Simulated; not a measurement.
C₄H₁₃GeN (charge +1, doublet)

```xyz
19

Ge    0.6965    1.3426    0.6190
H     0.6463    1.1413    2.1392
H     2.0759    1.1280   -0.0098
C    -0.3510    2.8337   -0.0652
H    -1.3778    2.8019    0.3263
H    -0.3658    2.8228   -1.1645
H     0.1249    3.7667    0.2747
N    -0.2767   -0.2590   -0.0031
C    -1.6032   -0.5428    0.4791
C     0.3193   -1.1939   -0.9358
C     1.2191   -2.2084   -0.1941
H    -2.3304   -0.3714   -0.3407
H    -1.6890   -1.6080    0.7599
H    -1.8696    0.0939    1.3333
H    -0.4794   -1.7219   -1.4808
H     0.9286   -0.6253   -1.6574
H     1.6454   -2.8951   -0.9402
H     2.0473   -1.7072    0.3283
H     0.6398   -2.7978    0.5316
```

Geometry: B3LYP-D4/def2-SVP.

Theory: UKS PBE0-D4/def2-TZVP.

What will maps of the electron density, electron localisation function and spin density show?

Answer. C–N (1.44 Å): ρ is about 2 e/Å³ halfway; the ELF peaks at about 0.95 between the atoms; a covalent bond.
Ge–N (1.97 Å): ρ at the midpoint is about 0.74 e/Å³; the ELF peaks at about 0.95 in the valence shell of N, 0.6 Å from its nucleus, and is about 0.55 at the midpoint.
Ge–H (1.53 Å): the density is about 1.1 e/Å³ at the midpoint; the ELF climbs to about 1 towards the hydrogen.
The unpaired spin (1 electron) lies mostly on N8 (about 0.7), in electrons by Hirshfeld's partition.

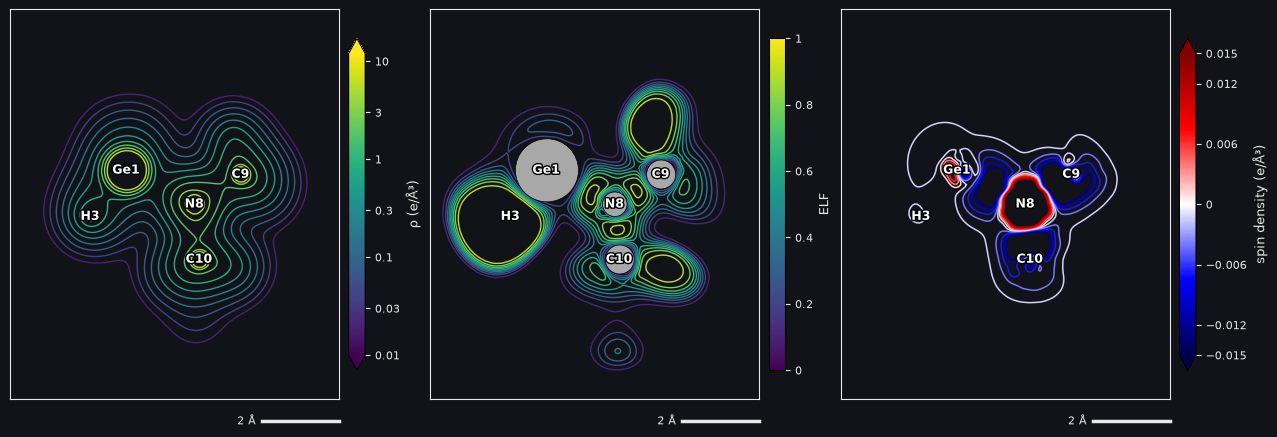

Computed electron density, electron localisation function and spin density on the plane of atoms H3, Ge1 and N8, in this order. Grey discs cover the atomic cores in the ELF map. 

Run time: the PBE0-D4/def2-TZVP single point behind this (19 atoms in its input) took 14 s (wall time) on 4 threads of Arm Neoverse V2. Command: `dft run in.yaml --threads 4 --pin off --events-out ev --progress --plain --max-ram 8704MiB`. The host was shared, and the program was a development build.
